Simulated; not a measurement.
# Sb3Mo: one candidate structure

Aim: relax Sb3Mo from this start, BiF3 (D0_3) type (Fm-3m, No. 225), and see where it ends.

Computed with an electronic-structure code (DFT PBE, scalar-relativistic, plane waves, PAW, unless a step's input says otherwise).

### 1 The structure to begin with

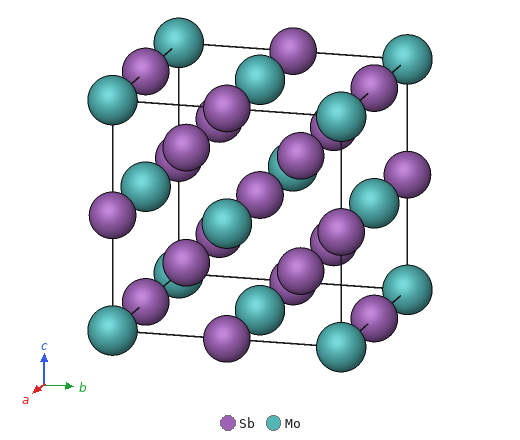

The starting structure, seen slightly off an axis (antimony purple, molybdenum teal). Atoms on the faces are drawn again on the opposite ones. The cell drawn here is the conventional one.

Structure file:

```cif
data_structure
_symmetry_space_group_name_H-M 'Fm-3m'
_symmetry_Int_Tables_number 225
_cell_length_a 7.6592
_cell_length_b 7.6592
_cell_length_c 7.6592
_cell_angle_alpha 90.000
_cell_angle_beta 90.000
_cell_angle_gamma 90.000
_cell_volume 449.32
loop_
_atom_site_label
_atom_site_type_symbol
_atom_site_symmetry_multiplicity
_atom_site_Wyckoff_symbol
_atom_site_fract_x
_atom_site_fract_y
_atom_site_fract_z
_atom_site_occupancy
Sb1 Sb 4 b 0.50000 0.00000 0.00000 1
Sb2 Sb 8 c 0.25000 0.75000 0.75000 1
Mo1 Mo 4 a 0.00000 0.00000 0.00000 1
```

### 2 A first look at the start

Input file input.yaml:

```yaml
crystal:
  lattice:
    - [0.0, 3.8296050053, 3.8296050053]
    - [3.8296050053, 0.0, 3.8296050053]
    - [3.8296050053, 3.8296050053, 0.0]
  atoms:
    - { symbol: Sb, position: [0.5, 0.5, 0.5] }
    - { symbol: Sb, position: [0.25, 0.25, 0.25] }
    - { symbol: Sb, position: [0.75, 0.75, 0.75] }
    - { symbol: Mo, position: [0.0, 0.0, 0.0] }
basis:
  ecutwfc: 420
kpoints:
  mp_grid: { grid: [4, 4, 4] }
hamiltonian:
  xc: pbe
scf:
  occupations: { method: gaussian, width: 0.1 }
  lower_state_search: "off"
output:
  forces: true
  stress: true
  eigenvalues: true
```

The run is started by

```console
> dft run input.yaml --threads 1 --pin off --max-ram 2560MiB --backend cpu --events-out ev --progress --plain --runs-dir out
```

What it wrote, shortened:

```text
Warning: RAYON_NUM_THREADS=1 ignored (pool sized by the plan → 1); use --threads N
[...]
Pseudopotentials: kind: paw
Pseudopotential: Sb, paw, valence charge 15, recommended cutoff 420 eV (normal), Sb.paw
Pseudopotential: Mo, paw, valence charge 14, recommended cutoff 420 eV (normal), Mo.paw
Functional definition: PBE
[...]
Crystal: 4 atoms, lattice volume = 112.329 Å³
Basis set: ecut = 420 eV, 2133 PW (Γ), exchange–correlation on 80×80×80 points (8 copies of the dense FFT grid, shifted against one another)
Bands: 36, of which v1, the nominal top of the filled ones, is band 30 counted from 1 (29 counted from 0)
Symmetry: 48 space group operations
Space group: Fm-3m (ITA 225), of the structure as read, at distance tolerance 4.8e-5 Å
[...]
SCF converged after 6 iterations
Free energy (F): -24405.901647 eV
[...]
E sigma→0 (E₀):  -24405.876540 eV
Entropy (-TS):   -0.050213 eV (-12.553 meV/atom)
Fermi energy:    10.624250 eV
[...]
--- Forces (eV/Å), atoms counted from 1 ---
  atom   1  Sb     0.00000000    -0.00000000    -0.00000000
  atom   2  Sb     0.00000000     0.00000000     0.00000000
  atom   3  Sb    -0.00000000     0.00000000    -0.00000000
  atom   4  Mo    -0.00000000     0.00000000    -0.00000000
[...]
--- Stress (GPa, compression-positive) ---
      -12.627190      -0.000000       0.000000
       -0.000000     -12.627190       0.000000
       -0.000000      -0.000000     -12.627190
  P = ⅓ Tr σ = -12.6272 GPa (-126.272 kbar)
--- Band table (eV; the first three rows and the last of 8) ---
[...]
```

It took 1.8 s on 1 thread of Arm Neoverse V2, shared host; peak memory 0.36 GiB.

Read-out: pressure -12.6 GPa, largest force 0.00 eV/Å, gap on this mesh none (metal). Stress or forces are large, so a loose relaxation on a coarse mesh comes first.

(Continued in part 2 of 3.)
